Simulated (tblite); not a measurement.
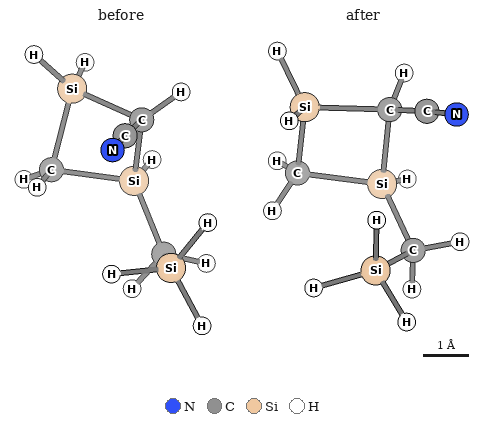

The structure of C4H11NSi3 before (left) and after (right) a relaxation, at one scale.

Style: ball-and-stick. Shown from a free direction.

The calculation used GFN2-xTB geometry optimisation, gas phase in tblite. 

Describe what moved and what it gained.

Answer. The atom that moves furthest after the best rigid fit is the N atom (2.57 Å). By element the largest moves are N 2.57 Å, H 1.95 Å, C 1.62 Å, Si 0.85 Å. Among the contacts that change: C–Si 1.866 → 1.944 Å, C–C 1.479 → 1.409 Å, C–Si 1.835 → 1.892 Å, C–Si 1.850 → 1.905 Å. Among the angles between lasting bonds that change: H–C–H 118.2° → 106.5°, C–C–Si 106.8° → 116.3°, Si–C–Si 84.2° → 93.0°. Among other motions, torsion angles change about C–Si by about 50°, C–Si by about 50°, C–Si by about 50°. After 223 geometry steps the energy has fallen by 20.7 kcal/mol. The run took 8.1 s on 1 thread of Intel(R) Xeon(R) Processor @ 2.50GHz, on a shared host.
